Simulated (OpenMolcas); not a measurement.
**C5H7N (3-methylpyrrole), step by step**

We compute the energy (HF/ANO-S-MB), then a single-point energy (CASSCF(2,2)/ANO-S-VDZ), then the energy (CASPT2(2,2)/ANO-S-VDZ) of C5H7N (3-methylpyrrole). 

Program for the calculation: OpenMolcas 26.06.

### 1 The structure to begin with

C5H7N has 13 atoms, charge 0, and is taken as a singlet. SMILES: `Cc1cc[nH]c1`. Geometry: relaxed at GFN2-xTB.

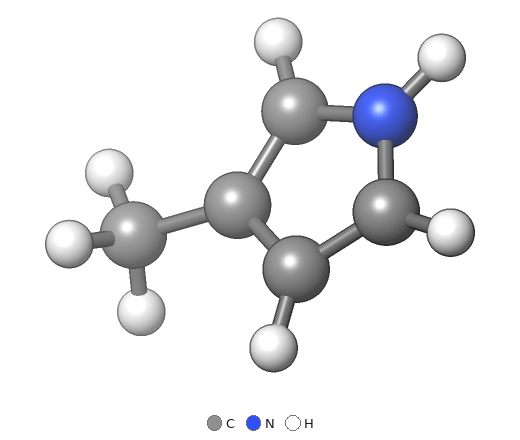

The structure, seen from a chosen angle (carbon grey, nitrogen blue, hydrogen white).

### 2 The energy at HF/ANO-S-MB (run 1)

The input, step1.inp:

```
* C5H7N Hartree-Fock
&GATEWAY
COORD
13
bohr
C     -0.85757661    -1.29701353     3.32884705
C     -0.21009975    -0.28954384     0.77767899
C      1.00440833    -1.63062578    -1.19007392
C      1.24731373    -0.02118383    -3.19513003
N      0.23477957     2.24147975    -2.53170388
C     -0.65562158     2.09617870    -0.12286999
H      0.85152949    -1.80111687     4.36180915
H     -2.01554409    -2.99109630     3.16272123
H     -1.89248512     0.10773329     4.41555296
H      1.61898506    -3.55982828    -1.11323766
H      2.05953691    -0.31977945    -5.02757856
H      0.15047889     3.78058608    -3.64278726
H     -1.53570483     3.68422895     0.77675303
BASIS=ANO-S-MB
GROUP=NoSym
&SEWARD
&SCF
PRORBITALS=0
```

Run with:

```sh
export MOLCAS_MEM=1860
pymolcas step1.inp > step1.log
```

Output:

```text
--- Start Module: gateway ---

                                              &GATEWAY

                       available to each process: 1.9 GB of memory, 1 thread

++    Symmetry information:
      ---------------------

                    Character Table for C1

                             E
                    a        1  x, y, xy, Rz, z, xz, Ry, yz, Rx, I
--

++    Basis set information:
      ----------------------

      Basis set label: C.ANO-S...2S1P.

      Electronic valence basis set:
      ------------------
      Associated Effective Charge   6.000000 au
      Associated Actual Charge      6.000000 au
      Nuclear Model: Point charge

      Shell  nPrim  nBasis  Cartesian Spherical Contaminant
         s      10       2        X
         p       6       1        X

      Basis set label: N.ANO-S...2S1P.

      Electronic valence basis set:
      ------------------
      Associated Effective Charge   7.000000 au
      Associated Actual Charge      7.000000 au
      Nuclear Model: Point charge

[... 180 lines left out ...]
      Nuclear repulsion energy =  222.67354475
[... 40 lines left out ...]
++ Convergence information
                                   SCF        iterations: Energy and convergence statistics
[... 14 lines left out ...]
       Convergence after  10 Iterations
[... 3 lines left out ...]
 *                                             SCF/KS-DFT Program, Final results                                             *
 *                                                       Final Results                                                       *
[... 70 lines left out ...]
++    Molecular properties:
      ---------------------

      Charge (e):
                      =   -0.0000
      Dipole Moment (debye):
      Origin of the operator (angstrom)=    0.0578    0.1082   -0.2436
                   X= -1.5178E-01               Y=  1.7481E+00               Z= -1.0949E+00           Total=  2.0683E+00
      Quadrupole Moment (debye*angstrom):
      Origin of the operator (angstrom)=    0.0578    0.1082   -0.2436
                  XX= -4.8794E+01              XY= -1.6041E+00              XZ= -1.9150E+00              YY= -4.1060E+01
                  YZ= -3.6367E+00              ZZ= -4.1981E+01
      In traceless form (debye*angstrom)
                  XX= -7.2729E+00              XY= -2.4061E+00              XZ= -2.8725E+00              YY=  4.3270E+00
                  YZ= -5.4550E+00              ZZ=  2.9459E+00
--

--- Stop Module: scf /rc=_RC_ALL_IS_WELL_ ---
--- Module scf spent 1 second ---

.##################.
.# Happy landing! #.
.##################.

    Timing: Wall=4.56 User=3.38 System=0.51
```

It took 5.1 s on 1 thread of Intel Xeon Platinum 8488C (Sapphire Rapids), shared host; peak memory 0.37 GiB.

### 3 The energy at CASSCF(2,2)/ANO-S-VDZ (RICD fitting) (run 2)

The input, step2.inp:

```
&GATEWAY
  Coord
  13
  bohr
  C     -0.85757661    -1.29701353     3.32884705
  C     -0.21009975    -0.28954384     0.77767899
  C      1.00440833    -1.63062578    -1.19007392
  C      1.24731373    -0.02118383    -3.19513003
  N      0.23477957     2.24147975    -2.53170388
  C     -0.65562158     2.09617870    -0.12286999
  H      0.85152949    -1.80111687     4.36180915
  H     -2.01554409    -2.99109630     3.16272123
  H     -1.89248512     0.10773329     4.41555296
  H      1.61898506    -3.55982828    -1.11323766
  H      2.05953691    -0.31977945    -5.02757856
  H      0.15047889     3.78058608    -3.64278726
  H     -1.53570483     3.68422895     0.77675303
  Basis=ANO-S-MB
  Group=NoSym

&SEWARD

&RASSCF
  FileOrb=$CurrDir/step1.ScfOrb
  Alter=2
  1 15 22
  1 23 27
  Spin=1
  Nactel=2 0 0
  Inactive=21
  Ras2=2
  OrbListing=Nothing
>>> COPY $Project.RunFile RUNFIL1
>>> COPY $Project.RasOrb INPORB

&GATEWAY
  Coord
  13
  bohr
  C     -0.85757661    -1.29701353     3.32884705
  C     -0.21009975    -0.28954384     0.77767899
  C      1.00440833    -1.63062578    -1.19007392
  C      1.24731373    -0.02118383    -3.19513003
  N      0.23477957     2.24147975    -2.53170388
  C     -0.65562158     2.09617870    -0.12286999
  H      0.85152949    -1.80111687     4.36180915
  H     -2.01554409    -2.99109630     3.16272123
  H     -1.89248512     0.10773329     4.41555296
  H      1.61898506    -3.55982828    -1.11323766
  H      2.05953691    -0.31977945    -5.02757856
  H      0.15047889     3.78058608    -3.64278726
  H     -1.53570483     3.68422895     0.77675303
  Basis=ANO-S-VDZ
  Group=NoSym
  RICD

&SEWARD
>>> COPY $Project.RunFile RUNFIL2

&EXPBAS

&RASSCF
  FileOrb=$Project.ExpOrb
  Spin=1
  Nactel=2 0 0
  Inactive=21
  Ras2=2
  OrbListing=Nothing
  OrbAppear=Compact
```

Run with:

```sh
export MOLCAS_MEM=1860
pymolcas step2.inp > step2.log
```

Output:

```text
--- Start Module: gateway ---

                                              &GATEWAY

                       available to each process: 1.9 GB of memory, 1 thread

++    Symmetry information:
      ---------------------

                    Character Table for C1

                             E
                    a        1  x, y, xy, Rz, z, xz, Ry, yz, Rx, I
--

++    Basis set information:
      ----------------------

      Basis set label: C.ANO-S...2S1P.

      Electronic valence basis set:
      ------------------
      Associated Effective Charge   6.000000 au
      Associated Actual Charge      6.000000 au
      Nuclear Model: Point charge

      Shell  nPrim  nBasis  Cartesian Spherical Contaminant
         s      10       2        X
         p       6       1        X

      Basis set label: N.ANO-S...2S1P.

      Electronic valence basis set:
      ------------------
      Associated Effective Charge   7.000000 au
      Associated Actual Charge      7.000000 au
      Nuclear Model: Point charge

[... 271 lines left out ...]
      Note: transformation to natural orbitals
[... 8 lines left out ...]
      Natural orbitals and occupation numbers for root  1
[... 20 lines left out ...]
      Final state energy(ies):
[... 94 lines left out ...]
      Natural orbitals for root   1 are written to the RASORB.1 file
[... 329 lines left out ...]
      Convergence after 11 iterations
[... 12 lines left out ...]
      conf/sym  11     Coeff  Weight
[... 14 lines left out ...]
      RASSCF energy for state  1                   -247.77827070
[... 47 lines left out ...]
      Dipole Moment (debye):
[... 32 lines left out ...]
      Total        0.1387   0.2641   0.1383
--

      Natural Bond Order analysis for root number:  1

++    Natural Bond Order analysis
      ---------------------------
      Based on LoProp computed density
      -------------------------------------------------------------------------------------
      Atom A       Atom B       Bond Order
      -------------------------------------------------------------------------------------
      NBO located      1.001 non-bonded electrons on atom C1
      NBO located      1.000 non-bonded electrons on atom C2
      NBO located      1.001 non-bonded electrons on atom C3
      NBO located      0.999 non-bonded electrons on atom C4
      NBO located      1.000 non-bonded electrons on atom N5
      NBO located      1.017 non-bonded electrons on atom N5
      NBO located      1.001 non-bonded electrons on atom C6
      NBO located      0.900 non-bonded electrons on atom C6
      The remaining   18.183 electrons are to be considered as diffuse
--

--

      Average orbitals are written to the RASORB file
      Natural orbitals for root   1 are written to the RASORB.1 file
      Spin density orbitals for root   1 are written to the SPDORB.1 file

--- Stop Module: rasscf /rc=_RC_ALL_IS_WELL_ ---
--- Module rasscf spent 1 second ---

.##################.
.# Happy landing! #.
.##################.

    Timing: Wall=8.78 User=6.13 System=0.83
```

Wall time 9.6 s (1 thread of Intel Xeon Platinum 8488C (Sapphire Rapids), shared host); peak memory 0.37 GiB.

### 4 The energy at CASPT2(2,2)/ANO-S-VDZ (RICD fitting, ipea shift 0.25 Eh, pt2 variant SS) (run 3)

The input, step3.inp:

```
>>> EXPORT MOLCAS_PRINT=2

&GATEWAY
 Coord
 13
 bohr
 C     -0.85757661    -1.29701353     3.32884705
 C     -0.21009975    -0.28954384     0.77767899
 C      1.00440833    -1.63062578    -1.19007392
 C      1.24731373    -0.02118383    -3.19513003
 N      0.23477957     2.24147975    -2.53170388
 C     -0.65562158     2.09617870    -0.12286999
 H      0.85152949    -1.80111687     4.36180915
 H     -2.01554409    -2.99109630     3.16272123
 H     -1.89248512     0.10773329     4.41555296
 H      1.61898506    -3.55982828    -1.11323766
 H      2.05953691    -0.31977945    -5.02757856
 H      0.15047889     3.78058608    -3.64278726
 H     -1.53570483     3.68422895     0.77675303
 Basis=ANO-S-VDZ
 Group=NoSym
 RICD

&SEWARD

&RASSCF
 FileOrb=$CurrDir/step2.RasOrb
 Spin=1
 Nactel=2 0 0
 Inactive=21
 Ras2=2
 OrbListing=Nothing
 OrbAppear=Compact

&CASPT2
 Imaginary=0.2
```

Run with:

```sh
export MOLCAS_MEM=1860
pymolcas step3.inp > step3.log
```

Output:

```text
--- Start Module: gateway ---

                                              &GATEWAY

                       available to each process: 1.9 GB of memory, 1 thread

++    Symmetry information:
      ---------------------

                    Character Table for C1

                             E
                    a        1  x, y, xy, Rz, z, xz, Ry, yz, Rx, I
--

++    Basis set information:
      ----------------------

      Basis set label: C.ANO-S...3S2P.

      Electronic valence basis set:
      ------------------
      Associated Effective Charge   6.000000 au
      Associated Actual Charge      6.000000 au
      Nuclear Model: Point charge

      Shell  nPrim  nBasis  Cartesian Spherical Contaminant
         s      10       3        X
         p       6       2        X

      Basis set label: N.ANO-S...3S2P.

      Electronic valence basis set:
      ------------------
      Associated Effective Charge   7.000000 au
      Associated Actual Charge      7.000000 au
      Nuclear Model: Point charge

[... 250 lines left out ...]
                                         RASSCF iterations: Energy and convergence statistics
[... 19 lines left out ...]
      printout of CI-coefficients larger than  0.05 for root  1
[... 5 lines left out ...]
      Natural orbitals and occupation numbers for root  1
[... 10 lines left out ...]
      RASSCF energy for state  1                   -247.77827070
[... 13 lines left out ...]
      Von Neumann Entropy (Root   1) =  0.06859
[... 92 lines left out ...]
      Spin density orbitals for root   1 are written to the SPDORB.1 file
[... 94 lines left out ...]
  FINAL CASPT2 RESULT:
[... 7 lines left out ...]
      Reference weight:           0.83145
[... 1 line left out ...]
      Contributions to the CASPT2 correlation energy
      Active & Virtual Only:         -0.0026720860
      One Inactive Excited:          -0.0215486558
      Two Inactive Excited:          -0.4573311846

++ Denominators, etc.
--------------------------------------------------------------------------------------------------------------
 Report on small energy denominators, large coefficients, and large energy contributions.
CASE  SYMM ACTIVE-MIX  NON-ACTIVE INDICES          DENOMINATOR     RHS VALUE       COEFFICIENT     CONTRIBUTION
BJAIP    1  Se1.026 In1.020 Se1.026 In1.020         1.01660553      0.04878062     -0.04619586     -0.00225346
BJAIP    1  Se1.029 In1.020 Se1.029 In1.020         1.11714813      0.03133846     -0.02718107     -0.00085181
BJAIP    1  Se1.026 In1.020 Se1.045 In1.020         1.51631523     -0.03973789      0.02575884     -0.00102360
[... 4 lines of this table left out ...]
BJAIM    1  Se1.026 In1.020 Se1.028 In1.021         1.02423590      0.05019103     -0.04720359     -0.00236920
--

   (Skipping property calculation,
    use PROP keyword to activate)
--

  Total CASPT2 energies:
::    CASPT2 Root  1     Total energy:   -248.26370276

  A NEW JOBIPH FILE NAMED 'JOBMIX' IS PREPARED.
********************************************************************************
--- Stop Module: caspt2 /rc=_RC_ALL_IS_WELL_ ---

.##################.
.# Happy landing! #.
.##################.

    Timing: Wall=3.64 User=2.58 System=0.35
```

It took 4.2 s on 1 thread of Intel Xeon Platinum 8488C (Sapphire Rapids), shared host; peak memory 0.082 GiB.

### 5 Outcome

```
                                                    quantity          value
                            run 1, HF/ANO-S-MB: total energy  -247.32445 Eh
                           run 1, HF/ANO-S-MB: dipole moment         2.07 D
                             run 1, HF/ANO-S-MB: HOMO energy      -10.96 eV
                             run 1, HF/ANO-S-MB: LUMO energy        3.49 eV
                           run 1, HF/ANO-S-MB: HOMO–LUMO gap       14.45 eV
                  run 2, CASSCF(2,2)/ANO-S-VDZ: total energy  -247.77827 Eh
run 2, CASSCF(2,2)/ANO-S-VDZ: dipole moment (CASSCF density)         1.70 D
                  run 3, CASPT2(2,2)/ANO-S-VDZ: total energy  -248.26370 Eh
run 3, CASPT2(2,2)/ANO-S-VDZ: dipole moment (CASSCF density)         1.70 D
```
